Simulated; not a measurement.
**AlH3OS2: rigid scan of one bond length**

How does the energy of AlH3OS2 change as one bond is stretched? A script is to give a rigid scan of one bond length; the system is AlH3OS2.

Program: an electronic-structure code through its Python package. Level of theory: PBE/def2-SVP. These are calculated values, not measurements.

### 1 The structure

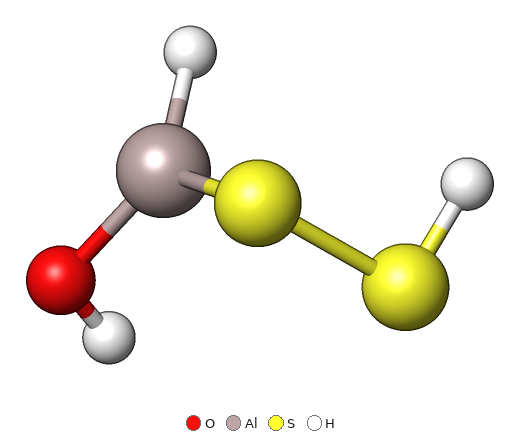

The structure that the script starts from, seen from a chosen angle (oxygen red, aluminium light grey, sulfur yellow, hydrogen white).

No structure file is read: the coordinates are typed or built in the script.

### 2 Script

Input file run_scan.py:

```python
import dft as az
import numpy as np

GEOMETRY = '''
O    -2.00750    0.60220    0.70200
Al   -0.22800    0.56820    0.75130
S     0.79100   -1.43690    0.76660
S     0.96850   -1.50400   -1.34850
H    -2.26790    0.63840   -0.29430
H     0.63210    1.93440    0.75230
H     2.17310   -0.87030   -1.37520
'''

alh3os2 = az.Crystal.molecule()
for line in GEOMETRY.strip().splitlines():
    symbol, *xyz = line.split()
    alh3os2 = alh3os2.atom(symbol, [float(v) for v in xyz])

symbols = [site.symbol for site in alh3os2.cartesian_sites]
start = np.array([site.position_ang for site in alh3os2.cartesian_sites])
axis = (start[6] - start[3]) / np.linalg.norm(start[6] - start[3])
moving = [6]
lengths, energies = [1.16, 1.25, 1.36, 1.5, 1.7, 2.04, 2.45, 3.0], []
for length in lengths:
    xyz = start.copy()
    xyz[moving] += (length - np.linalg.norm(start[6] - start[3])) * axis
    point = az.Crystal.molecule()
    for symbol, place in zip(symbols, xyz):
        point = point.atom(symbol, place.tolist())
    setup = (
        point.calculation()
        .basis(gaussian='def2-SVP')
        .functional('PBE')
        .spin('collinear')
    )
    rep = setup.run(threads=1, pin='off').report
    energies.append(rep['free_energy_ev'])
    print(f'r = {length:6.3f} A  E = {energies[-1]:.5f} eV  <S^2> = {abs(rep["mean_field"]["state"]["spin_squared"]):.3f}')

print('energy above the lowest point (eV):', [round(e - min(energies), 3) for e in energies])
```

### 3 The input behind the calls

The engine receives this input (first run):

```yaml
crystal:
  periodic: [false, false, false]
  atoms:
    - { symbol: O, position_ang: [-2.0075, 0.6022, 0.702] }
    - { symbol: Al, position_ang: [-0.228, 0.5682, 0.7513] }
    - { symbol: S, position_ang: [0.791, -1.4369, 0.7666] }
    - { symbol: S, position_ang: [0.9685, -1.504, -1.3485] }
    - { symbol: H, position_ang: [-2.2679, 0.6384, -0.2943] }
    - { symbol: H, position_ang: [0.6321, 1.9344, 0.7523] }
    - { symbol: H, position_ang: [1.9949130316572956, -0.9640382382855485, -1.3712504797818776] }
basis:
  gaussian:
    orbitals: def2-SVP
hamiltonian:
  xc: pbe
magnetization:
  spin_polarized: true
```

### 4 Running it

Run with:

```sh
$ python run_scan.py
```

What it wrote:

```text
r =  1.160 A  E = -30338.87465 eV  <S^2> = 0.000
r =  1.250 A  E = -30339.42636 eV  <S^2> = 0.000
r =  1.360 A  E = -30339.62996 eV  <S^2> = 0.000
r =  1.500 A  E = -30339.46786 eV  <S^2> = 0.000
r =  1.700 A  E = -30338.88552 eV  <S^2> = 0.000
r =  2.040 A  E = -30337.77970 eV  <S^2> = 0.000
r =  2.450 A  E = -30336.88114 eV  <S^2> = 0.547
r =  3.000 A  E = -30336.57447 eV  <S^2> = 0.928
energy above the lowest point (eV): [0.755, 0.204, 0.0, 0.162, 0.744, 1.85, 2.749, 3.055]
```

It took 42 s on 1 thread of Arm Neoverse V1, shared host; peak memory 0.25 GiB.

### 5 What changed from run to run

The engine's inputs for some of the other runs:

Run 5, against run 1:

```diff
@@ -10 +10 @@
-    - { symbol: H, position_ang: [1.9949130316572956, -0.9640382382855485, -1.3712504797818776] }
+    - { symbol: H, position_ang: [2.4727259946701747, -0.7126767285219244, -1.381841220369993] }
```

Run 6, against run 1:

```diff
@@ -10 +10 @@
-    - { symbol: H, position_ang: [1.9949130316572956, -0.9640382382855485, -1.3712504797818776] }
+    - { symbol: H, position_ang: [2.7735711936042096, -0.5544120742263092, -1.3885094644439917] }
```

Run 7, against run 1:

```diff
@@ -10 +10 @@
-    - { symbol: H, position_ang: [1.9949130316572956, -0.9640382382855485, -1.3712504797818776] }
+    - { symbol: H, position_ang: [3.13635510996584, -0.3635635205168909, -1.3965505822979312] }
```

### 6 The engine's runs

One row for each of the 8 runs:

| run | distance (Å) | energy from run 3 (eV) | <S²> | SCF cycles | CPU time (s) |
| --- | --- | --- | --- | --- | --- |
| 1 | 1.16 | 0.7553 | 0.00 | 18 | 3.3 |
| 2 | 1.25 | 0.2036 | 0.00 | 18 | 3.3 |
| 3 | 1.36 | 0.0000 | 0.00 | 18 | 3.3 |
| 4 | 1.50 | 0.1621 | 0.00 | 18 | 3.3 |
| 5 | 1.70 | 0.7444 | 0.00 | 18 | 3.1 |
| 6 | 2.04 | 1.8503 | 0.00 | 24 | 4.2 |
| 7 | 2.45 | 2.7488 | 0.55 | 69 | 11 |
| 8 | 3.00 | 3.0555 | 0.93 | 48 | 11 |

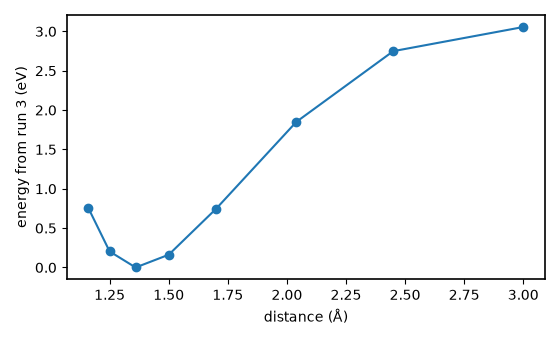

Energy against distance; lines join the points.

### 7 What came out

| quantity | value |
| --- | --- |
| runs compared | 8 |
| range of energy | 3.055 eV |
| lowest point, distance (Å) | 1.36 |

The lowest point, at 1.36, lies inside the range. The ends stand 0.755 and 3.06 eV above it. The distance scanned is the script's pair 3, 6. <S²> moves from 0.00 to 0.93: along the scan the mean field breaks spin symmetry. The rest of the molecule is held rigid at a force-field or estimated start geometry, and the basis set is modest; single-reference methods fail as a bond breaks.
